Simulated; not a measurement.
YSb4Pb2Cl: geometry relaxation (part 1 of 3)

System: YSb4Pb2Cl (8 atoms in the cell).
Method: DFT with PBE, PAW plane waves, no spin polarisation.

The structure is a generated one, with these elements put on the sites of a known structure type; it need not be a known phase. It belongs to a series of runs on one base structure; here: semilocal partner. Figures and captions count atoms from 1; the log counts them from 0 in places.

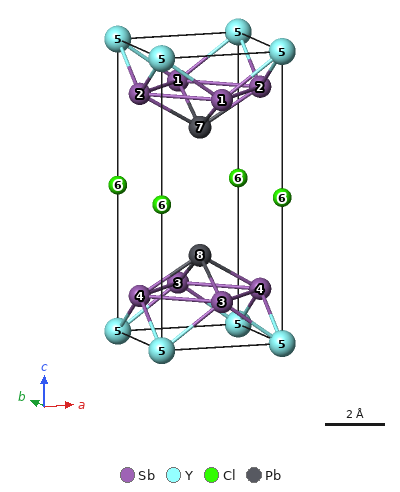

The structure as given in the input (ball-and-stick view of the cell of the calculation, seen slightly off an axis; atoms are numbered from 1 in the order of the input).

Input file
```yaml
crystal:
  lattice:
    - [4.415853, 0.0, 0.0]
    - [0.0, 4.415853, 0.0]
    - [0.0, 0.0, 10.192725]
  atoms:
    - { symbol: Sb, position: [0.5, 0.0, 0.846] }
    - { symbol: Sb, position: [0.0, 0.5, 0.846] }
    - { symbol: Sb, position: [0.5, 0.0, 0.154] }
    - { symbol: Sb, position: [0.0, 0.5, 0.154] }
    - { symbol: "Y", position: [0.0, 0.0, 0.0] }
    - { symbol: Cl, position: [0.0, 0.0, 0.5] }
    - { symbol: Pb, position: [0.5, 0.5, 0.7193] }
    - { symbol: Pb, position: [0.5, 0.5, 0.2807] }
  symmetry: { tolerance: 0.0003 }
kpoints:
  mp_grid: { grid: [8, 8, 4], shift: [0, 0, 0] }
magnetization:
  spin_polarized: false
scf:
  occupations: { method: fermi_dirac, width: 0.0103 }
  lower_state_search: "off"
hamiltonian:
  pseudopotentials: { kind: paw }
  xc: pbe
basis:
  ecutwfc: 420
  fft_grid_basis: typed
relax:
  max_steps: 40
  cell: { p_target: 5.0 }
  f_tol: 0.03
output:
  forces: true
  stress: true
  eigenvalues: true
  bader: true
  populations: true
  elf: true
  write_potential: true
  volumetric_format: npy
  dos:
    e_range: [-12, 8]
    de: 0.05
    projected: { site_lists: { Cl: [Cl], Pb: [Pb], Sb: [Sb], "Y": ["Y"] } }
  write_density: true
checkpoint:
  read: saved_state
```

Machine: 2 threads of an Arm (aarch64) CPU, shared host.

Run as:
```bash
dft run input.yaml --threads 2 --pin off --max-ram 2560MiB --backend cpu --events-out ev --progress --plain --runs-dir out
```

The program's output
```
Warning: checkpoint.read: basis.xc_grid differs: saved 1, current 2 (points along each axis for each point of the dense box; where the key is left out runs that use forces, runs that use the stress, dielectric runs by a finite field, finite-displacement phonons, runs of phonons.displacement_patterns under a GGA or a meta-GGA, phonons by method: dfpt, dielectric runs by the response, runs on support functions, runs on PAW files under a meta-GGA or a hybrid on one, runs at kind: all_electron or under a hybrid on a GGA, runs under a text's formulas of a gradient, and runs on PAW files that evaluate rPW86 or Becke's exchange or LYP's correlation can take a finer level, which can go by the root key accuracy; a number is taken as typed: the saved number, typed, holds this deck to the state's level, where the deck is accepted there); the SCF iterates at this deck's level from the saved density; a trajectory continued from that state goes on on another energy surface; basis.xc_grid: 1, typed and accepted, keeps it on the saved one
Engine: dft, aarch64-unknown-linux-gnu
Pseudopotentials: kind: paw
Pseudopotential: Sb, paw, valence charge 15, recommended cutoff 420 eV (normal), Sb.paw
Pseudopotential: Y, paw, valence charge 11, recommended cutoff 420 eV (normal), Y.paw
Pseudopotential: Cl, paw, valence charge 7, recommended cutoff 420 eV (normal), Cl.paw
Pseudopotential: Pb, paw, valence charge 14, recommended cutoff 420 eV (normal), Pb.paw
Functional definition: PBE
  parameter kappa = 0.804
  parameter beta = 0.06672455060314922
  exchange = pbe_x(kappa = kappa, mu = beta*pi^2/3)
  correlation = pbe_c(beta = beta)
Crystal: 8 atoms, lattice volume = 198.756 Å³
Basis set: ecut = 420 eV, 3899 PW (Γ), exchange–correlation on 60×60×144 points (8 copies of the dense FFT grid, shifted against one another)
Bands: 64, of which v1, the nominal top of the filled ones, is band 53 counted from 1 (52 counted from 0)
Symmetry: 16 space group operations
Space group: P4/mmm (ITA 123), of the structure as read, at distance tolerance 1.8e-3 Å
k-points: 45 of 256
Non-local potential: Sb, projectors of the file, l = 0: 2, l = 1: 2, l = 2: 2, l = 3: 2
Non-local potential: Y, projectors of the file, l = 0: 3, l = 1: 2, l = 2: 2, l = 3: 1
Non-local potential: Cl, projectors of the file, l = 0: 2, l = 1: 2, l = 2: 2
Non-local potential: Pb, projectors of the file, l = 0: 2, l = 1: 2, l = 2: 2, l = 3: 2
PAW form: soft (Blöchl's): semilocal exchange-correlation on the pseudo side does not see the compensation charge
PAW one-centre angular grid: Sb, 590 points (default); XC on 64 Gauss nodes
PAW one-centre angular grid: Y, 590 points (default); XC on 64 Gauss nodes
PAW one-centre angular grid: Cl, 110 points (default); XC on 64 Gauss nodes
PAW one-centre angular grid: Pb, 590 points (default); XC on 64 Gauss nodes
Initial density: read from a saved state, or passed on in memory by an earlier SCF of this step, an earlier step, the calling program or the single point that the run made first
Initial wavefunctions: pseudopotential atomic-orbital guess
Functional: x = pbe(κ = 0.804, μ = 0.2195149727645171), c = pbe(β = 0.06672455060314922)
iter 1 solved again at ethr=1.79e-5 eV; its pass at ethr=3.10e-3 eV (dr2=1.89e-2 eV) is discarded
SCF iter   1: F=—  HF=-54667.871301 eV  |F-HF|=—  |Δ(HF+E_count)|=         —  Δρ=1.78e-3  dr2=1.41e-2  ethr=1.79e-5  ⟨swp⟩=4.2  Hψ=18114  notcnv=0
preconditioner: auto → LDOS  [metal: Δε(μ)=0.015 eV  Ē_g=12.909 eV  σ=0.010 eV  W_gap=0.32  n_scr=54 (ndim 8)  ℏωp=20.1 eV  f_vac=0.065  D(μ)=3.86/eV (n_scr^D=18)  β→1.0]
SCF iter   2: F=—  HF=-54667.872010 eV  |F-HF|=—  |Δ(HF+E_count)|=   7.09e-4  Δρ=1.51e-3  dr2=1.41e-2  ethr=1.33e-5  ⟨swp⟩=4.9  Hψ=6998  notcnv=0
SCF iter   3: F=—  HF=-54667.869239 eV  |F-HF|=—  |Δ(HF+E_count)|=   2.77e-3  Δρ=5.15e-4  dr2=8.30e-4  ethr=1.33e-5  ⟨swp⟩=3.5  Hψ=5135  notcnv=0
SCF iter   4: F=—  HF=-54667.869120 eV  |F-HF|=—  |Δ(HF+E_count)|=   1.20e-4  Δρ=2.66e-4  dr2=2.53e-4  ethr=7.83e-7  ⟨swp⟩=2.0  Hψ=4342  notcnv=0
SCF iter   5: F=—  HF=-54667.869090 eV  |F-HF|=—  |Δ(HF+E_count)|=   2.97e-5  Δρ=1.21e-4  dr2=3.38e-5  ethr=2.38e-7  ⟨swp⟩=2.9  Hψ=5240  notcnv=0
SCF iter   6: F=—  HF=-54667.869064 eV  |F-HF|=—  |Δ(HF+E_count)|=   2.60e-5  Δρ=3.36e-5  dr2=2.91e-6  ethr=3.19e-8  ⟨swp⟩=2.0  Hψ=5222  notcnv=0
SCF iter   7: F=—  HF=-54667.869064 eV  |F-HF|=—  |Δ(HF+E_count)|=   3.30e-7  Δρ=8.18e-6  dr2=1.41e-7  ethr=2.75e-9  ⟨swp⟩=2.0  Hψ=4314  notcnv=0
SCF iter   8: F=-54667.869064 eV  HF=-54667.869064 eV  |F-HF|=5.11e-9  |Δ(HF+E_count)|=   4.40e-8  Δρ=2.25e-6  dr2=5.76e-9  ethr=9.43e-11  ⟨swp⟩=12.4  Hψ=21199  notcnv=0
SCF 1 converged in 8 iterations: F = -54667.869064 eV  dr2 = 5.76e-9
  greatest PAW one-centre occupation: 0.997 electrons in one spin orbital (limit 2), on the Sb atom at site 3 (counted from 0), in its partial waves of l = 2
relax step   1: F+E_penalty+E_count = -54667.86906422 eV  Δ(F+E_penalty+E_count) = +0.000e0 eV  max|allowed force component| = 9.679e0 eV/Å  Δτ_max = 0.0000 Å  P = +44.735 GPa  Ω = 198.756 Å³  (8 SCF iters, dr2 threshold 1.00e-7 eV, accepted)
Crystal: 8 atoms, lattice volume = 217.194 Å³
Basis set: ecut = 420 eV, 4251 PW (Γ), exchange–correlation on 60×60×144 points (8 copies of the dense FFT grid, shifted against one another)
Initial density: handed on by an earlier stage of this run
Initial wavefunctions: those handed on with the density
iter 1 solved again at ethr=1.85e-3 eV; its pass at ethr=3.10e-3 eV (dr2=1.96e0 eV) is discarded
SCF iter   1: F=—  HF=-54674.954522 eV  |F-HF|=—  |Δ(HF+E_count)|=         —  Δρ=1.04e-2  dr2=1.94e0  ethr=1.85e-3  ⟨swp⟩=1.8  Hψ=14959  notcnv=0
preconditioner: auto → LDOS  [insulator: Δε(μ)=0.064 eV  Ē_g=12.563 eV  σ=0.010 eV  W_gap=0.88  n_scr=56 (ndim 8)  ℏωp=19.2 eV  f_vac=0.054  D(μ)=2.32/eV (n_scr^D=8)  ε∞_Penn≈3.3  β→1.0]
SCF iter   2: F=—  HF=-54675.430899 eV  |F-HF|=—  |Δ(HF+E_count)|=   4.76e-1  Δρ=1.96e-2  dr2=8.34e0  ethr=1.83e-3  ⟨swp⟩=5.2  Hψ=8122  notcnv=0  defer=78  recentre
SCF iter   3: F=—  HF=-54674.728065 eV  |F-HF|=—  |Δ(HF+E_count)|=   7.03e-1  Δρ=4.39e-3  dr2=2.63e-1  ethr=1.83e-3  ⟨swp⟩=3.6  Hψ=4895  notcnv=0  defer=211
SCF iter   4: F=—  HF=-54674.694973 eV  |F-HF|=—  |Δ(HF+E_count)|=   3.31e-2  Δρ=1.42e-3  dr2=1.39e-2  ethr=2.48e-4  ⟨swp⟩=3.0  Hψ=3968  notcnv=0  defer=219
SCF iter   5: F=—  HF=-54674.692953 eV  |F-HF|=—  |Δ(HF+E_count)|=   2.02e-3  Δρ=5.54e-4  dr2=4.14e-3  ethr=1.31e-5  ⟨swp⟩=2.7  Hψ=4392  notcnv=0  defer=218
SCF iter   6: F=—  HF=-54674.692439 eV  |F-HF|=—  |Δ(HF+E_count)|=   5.14e-4  Δρ=1.58e-4  dr2=2.80e-4  ethr=3.90e-6  ⟨swp⟩=2.0  Hψ=3224  notcnv=0  defer=218
SCF iter   7: F=—  HF=-54674.692424 eV  |F-HF|=—  |Δ(HF+E_count)|=   1.55e-5  Δρ=5.59e-5  dr2=1.45e-5  ethr=2.64e-7  ⟨swp⟩=2.0  Hψ=3958  notcnv=0  defer=218
SCF iter   8: F=-54674.692421 eV  HF=-54674.692421 eV  |F-HF|=3.76e-7  |Δ(HF+E_count)|=   2.84e-6  Δρ=1.22e-5  dr2=6.49e-7  ethr=7.55e-10  ⟨swp⟩=17.6  Hψ=26619  notcnv=0
SCF 2 converged in 8 iterations: F = -54674.692421 eV  dr2 = 6.49e-7
[... from here on the iterations of each SCF are left out, up to the last one ...]
relax step   2: F+E_penalty+E_count = -54674.69242063 eV  Δ(F+E_penalty+E_count) = -6.823e0 eV  max|allowed force component| = 5.322e0 eV/Å  Δτ_max = 0.1950 Å  P = +24.500 GPa  Ω = 217.194 Å³  energy of the carried Pulay correction = -4.160e-3 eV  (8 SCF iters, dr2 threshold 8.00e-7 eV, accepted)
Crystal: 8 atoms, lattice volume = 229.332 Å³
Basis set: ecut = 420 eV, 4507 PW (Γ), exchange–correlation on 60×60×144 points (8 copies of the dense FFT grid, shifted against one another)
preconditioner: auto → LDOS  [metal: Δε(μ)=0.017 eV  Ē_g=12.116 eV  σ=0.010 eV  W_gap=0.35  n_scr=56 (ndim 8)  ℏωp=18.7 eV  f_vac=0.038  D(μ)=5.25/eV (n_scr^D=38)  β→1.0]
SCF 3 converged in 7 iterations: F = -54678.002693 eV  dr2 = 1.19e-7
  Residual-converged pass: ⟨swp⟩=1.0  Hψ=3060  notcnv=0  max |occ|·‖R‖ = 7.1e-9 eV (tolerance 1.0e-8 eV)  dr2=1.19e-7  dr2_onsite=2.44e-9  max |Δocc| = 4.6e-11
relax step   3: F+E_penalty+E_count = -54678.00269298 eV  Δ(F+E_penalty+E_count) = -3.310e0 eV  max|allowed force component| = 3.610e0 eV/Å  Δτ_max = 0.1945 Å  P = +14.225 GPa  Ω = 229.332 Å³  energy of the carried Pulay correction = -6.704e-3 eV  (7 SCF iters, dr2 threshold 8.00e-7 eV, accepted)
Crystal: 8 atoms, lattice volume = 231.550 Å³
Basis set: ecut = 420 eV, 4549 PW (Γ), exchange–correlation on 60×60×144 points (8 copies of the dense FFT grid, shifted against one another)
preconditioner: auto → LDOS  [metal: Δε(μ)=0.021 eV  Ē_g=11.859 eV  σ=0.010 eV  W_gap=0.45  n_scr=56 (ndim 8)  ℏωp=18.6 eV  f_vac=0.028  D(μ)=5.15/eV (n_scr^D=30)  β→1.0]
the search or the solves at the SCF's close seem to have found levels that the self-consistency loop had missed (the run counts 1). By its estimate they hold under 1e-12 electrons; where the run keeps them, the occupations were computed again with them
SCF 4 converged in 7 iterations: F = -54679.857574 eV  dr2 = 1.39e-7
relax step   4: F+E_penalty+E_count = -54679.85757412 eV  Δ(F+E_penalty+E_count) = -1.855e0 eV  max|allowed force component| = 2.828e0 eV/Å  Δτ_max = 0.1672 Å  P = +10.665 GPa  Ω = 231.550 Å³  energy of the carried Pulay correction = -7.153e-3 eV  (7 SCF iters, dr2 threshold 8.00e-7 eV, accepted)
Crystal: 8 atoms, lattice volume = 233.232 Å³
Basis set: ecut = 420 eV, 4599 PW (Γ), exchange–correlation on 60×60×144 points (8 copies of the dense FFT grid, shifted against one another)
preconditioner: auto → LDOS  [metal: Δε(μ)=0.011 eV  Ē_g=11.749 eV  σ=0.010 eV  W_gap=0.24  n_scr=56 (ndim 8)  ℏωp=18.5 eV  f_vac=0.018  D(μ)=7.16/eV (n_scr^D=56)  β→1.0]
SCF 5 converged in 8 iterations: F = -54681.161109 eV  dr2 = 5.80e-8
relax step   5: F+E_penalty+E_count = -54681.16110948 eV  Δ(F+E_penalty+E_count) = -1.304e0 eV  max|allowed force component| = 1.022e0 eV/Å  Δτ_max = 0.1944 Å  P = +6.831 GPa  Ω = 233.232 Å³  energy of the carried Pulay correction = -7.491e-3 eV  (8 SCF iters, dr2 threshold 8.00e-7 eV, accepted)
Crystal: 8 atoms, lattice volume = 231.390 Å³
Basis set: ecut = 420 eV, 4569 PW (Γ), exchange–correlation on 60×60×144 points (8 copies of the dense FFT grid, shifted against one another)
preconditioner: auto → LDOS  [insulator: Δε(μ)=0.031 eV  Ē_g=11.819 eV  σ=0.010 eV  W_gap=0.56  n_scr=56 (ndim 8)  ℏωp=18.6 eV  f_vac=0.012  D(μ)=2.00/eV (n_scr^D=4)  ε∞_Penn≈3.5  β→1.0]
SCF 6 converged in 7 iterations: F = -54681.574350 eV  dr2 = 5.48e-7
relax step   6: F+E_penalty+E_count = -54681.57434984 eV  Δ(F+E_penalty+E_count) = -4.132e-1 eV  max|allowed force component| = 3.274e-1 eV/Å  Δτ_max = 0.1597 Å  P = +4.893 GPa  Ω = 231.390 Å³  energy of the carried Pulay correction = -7.121e-3 eV  (7 SCF iters, dr2 threshold 8.00e-7 eV, accepted)
Crystal: 8 atoms, lattice volume = 231.590 Å³
preconditioner: auto → LDOS  [insulator: Δε(μ)=0.053 eV  Ē_g=11.892 eV  σ=0.010 eV  W_gap=0.74  n_scr=56 (ndim 8)  ℏωp=18.6 eV  f_vac=0.014  D(μ)=1.27/eV (n_scr^D=2)  ε∞_Penn≈3.4  β→1.0]
the search or the solves at the SCF's close seem to have found levels that the self-consistency loop had missed (the run counts 1). By its estimate they hold under 1e-12 electrons; where the run keeps them, the occupations were computed again with them
SCF 7 converged in 6 iterations: F = -54681.593389 eV  dr2 = 2.09e-7
relax step   7: F+E_penalty+E_count = -54681.59338921 eV  Δ(F+E_penalty+E_count) = -1.904e-2 eV  max|allowed force component| = 6.653e-2 eV/Å  Δτ_max = 0.0217 Å  P = +5.020 GPa  Ω = 231.590 Å³  energy of the carried Pulay correction = -7.161e-3 eV  (6 SCF iters, dr2 threshold 8.00e-7 eV, accepted)
Crystal: 8 atoms, lattice volume = 231.663 Å³
Basis set: ecut = 420 eV, 4575 PW (Γ), exchange–correlation on 60×60×144 points (8 copies of the dense FFT grid, shifted against one another)
preconditioner: auto → LDOS  [metal: Δε(μ)=0.007 eV  Ē_g=11.872 eV  σ=0.010 eV  W_gap=0.18  n_scr=56 (ndim 8)  ℏωp=18.6 eV  f_vac=0.014  D(μ)=2.24/eV (n_scr^D=4)  β→1.0]
the search or the solves at the SCF's close seem to have found levels that the self-consistency loop had missed (the run counts 1). By its estimate they hold under 1e-12 electrons; where the run keeps them, the occupations were computed again with them
SCF 8 converged in 6 iterations: F = -54681.596438 eV  dr2 = 9.14e-8
relax step   8: F+E_penalty+E_count = -54681.59643836 eV  Δ(F+E_penalty+E_count) = -3.049e-3 eV  max|allowed force component| = 1.863e-2 eV/Å  Δτ_max = 0.0137 Å  P = +5.011 GPa  Ω = 231.663 Å³  energy of the carried Pulay correction = -7.176e-3 eV  (6 SCF iters, dr2 threshold 2.77e-7 eV, accepted)
Crystal: 8 atoms, lattice volume = 231.579 Å³
Basis set: ecut = 420 eV, 4577 PW (Γ), exchange–correlation on 60×60×144 points (8 copies of the dense FFT grid, shifted against one another)
preconditioner: auto → LDOS  [insulator: Δε(μ)=0.036 eV  Ē_g=11.855 eV  σ=0.010 eV  W_gap=0.64  n_scr=56 (ndim 8)  ℏωp=18.6 eV  f_vac=0.014  D(μ)=1.46/eV (n_scr^D=4)  ε∞_Penn≈3.5  β→1.0]
SCF 9 converged in 5 iterations: F = -54681.595418 eV  dr2 = 1.19e-7
```

Cost: the run behind this (8 atoms in its input) took 11 min on 2 threads (processor not recorded). The program was a development build.
